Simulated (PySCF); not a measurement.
| atom | x (Å) | y (Å) | z (Å) |
| --- | --- | --- | --- |
| Si | 2.1759 | -0.1924 | -0.1480 |
| C | 0.2952 | 0.0070 | -0.0781 |
| C | -0.4432 | -0.7003 | 0.8715 |
| N | -1.7493 | -0.6500 | 1.0455 |
| C | -2.5212 | 0.1095 | 0.3087 |
| P | -2.0583 | 1.1756 | -0.9954 |
| C | -0.3476 | 0.8697 | -0.9507 |
| H | 2.7786 | 0.8419 | 0.6957 |
| H | 2.5177 | -1.5273 | 0.3408 |
| H | 2.6018 | -0.0195 | -1.5374 |
| H | 0.0702 | -1.3713 | 1.5504 |
| H | -3.5773 | 0.0523 | 0.5574 |
| H | 0.2532 | 1.4054 | -1.6781 |

Geometry: GFN2-xTB.

Level of theory: PBE0/pcSseg-1, SCF density, gas phase, non-relativistic (PySCF 2.14.0).

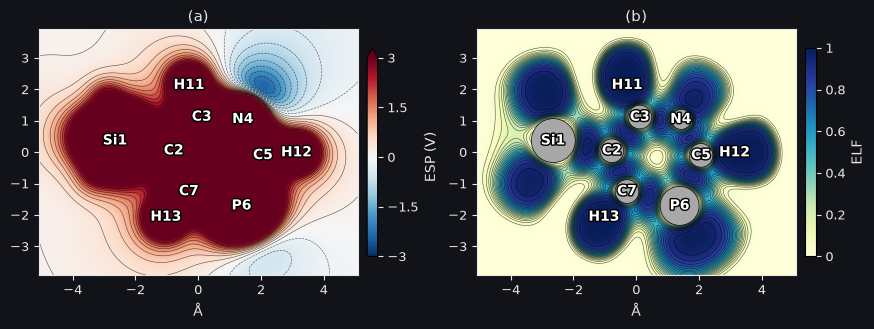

C$_{4}$H$_{6}$NPSi (SMILES [SiH3]c1cncpc1). (a) molecular electrostatic potential; (b) electron localisation function on the plane of atoms P6, C5 and H12. Grey discs cover the atomic cores in the ELF map.

Read the bonding off the picture.

- Atoms in the plane: Si, C, N, P and H.
- C–N (1.31 Å): the ELF peaks at about 0.90 between the atoms (localised, covalent bonding).
- C–C (1.39 Å): the ELF peaks at about 0.95 between the atoms; a covalent bond.
- C–P (1.74 Å): the ELF peaks at about 0.95 between the atoms (a covalent bond).
- C–Si (1.89 Å): the ELF peaks at about 0.95 between the atoms: a shared electron pair.
- C–H (1.08 Å): the ELF climbs to about 1 towards the hydrogen, as it does in any bond to H (an ordinary covalent bond to hydrogen).
- The ELF also peaks beside P6 and N4, away from the bonds: lone-pair regions.
- Outside the dense part of the molecule the potential is most negative (−2.4 V) near N4.

Run time: the PBE0/pcSseg-1 NMR shielding run behind this (13 atoms in its input) took 25 s on one thread of Arm Neoverse V1, with a peak memory of 0.74 GiB. The host was shared, so the time is rough.
